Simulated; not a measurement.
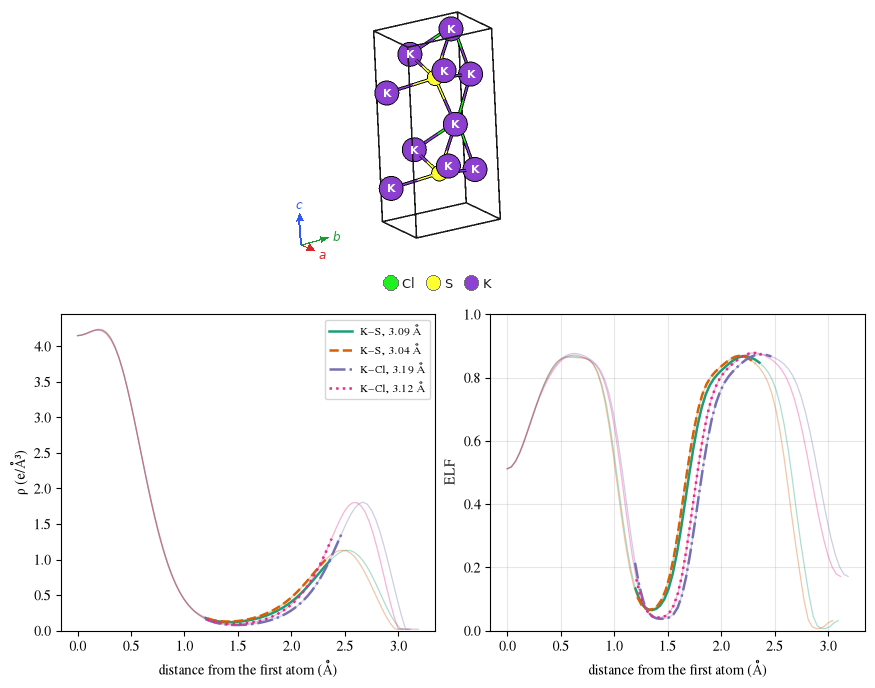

*K$_{3}$SCl. Valence charge density (pseudo) and electron localisation function along straight lines between neighbouring atoms. Thin, pale parts lie inside the atomic spheres. The structure is drawn too.*

Space group R3 (the run itself found P1); started from the antiperovskite prototype, which need not be the ambient phase; changed on purpose from its base cell (shaken).

Computed with an electronic-structure code, DFT, PBEsol, plane waves, PAW.

In a PAW calculation such maps are meaningful between the atoms, not at the nuclei.

What kind of bonding do the profiles show?

Answer. K–S (3.09 Å): the density is about 0.13 e/Å³ at the midpoint; the ELF peaks at about 0.85 in the valence shell of S, 0.9 Å from its nucleus, and drops to about 0.05 between the two atoms; a largely ionic contact.
K–S (3.04 Å): ρ at the midpoint is about 0.14 e/Å³; the ELF peaks at about 0.85 in the valence shell of S, 0.9 Å from its nucleus, and drops to about 0.05 between the two atoms; a closed-shell, largely ionic contact.
K–Cl (3.19 Å): the density is about 0.09 e/Å³ at the midpoint; the ELF is about 0.05 at the midpoint: a largely ionic contact.
K–Cl (3.12 Å): the density is about 0.1 e/Å³ at the midpoint; the ELF peaks at about 0.90 in the valence shell of Cl, 0.8 Å from its nucleus, and drops to about 0.05 between the two atoms (a largely ionic contact).

The PBEsol relaxation behind this (10 atoms in its input) needed 46 s of wall time on one NVIDIA H100 GPU, with 2 threads of AMD EPYC 7R13 (Zen 3). The host was shared, so the time is rough. The program was a development build.
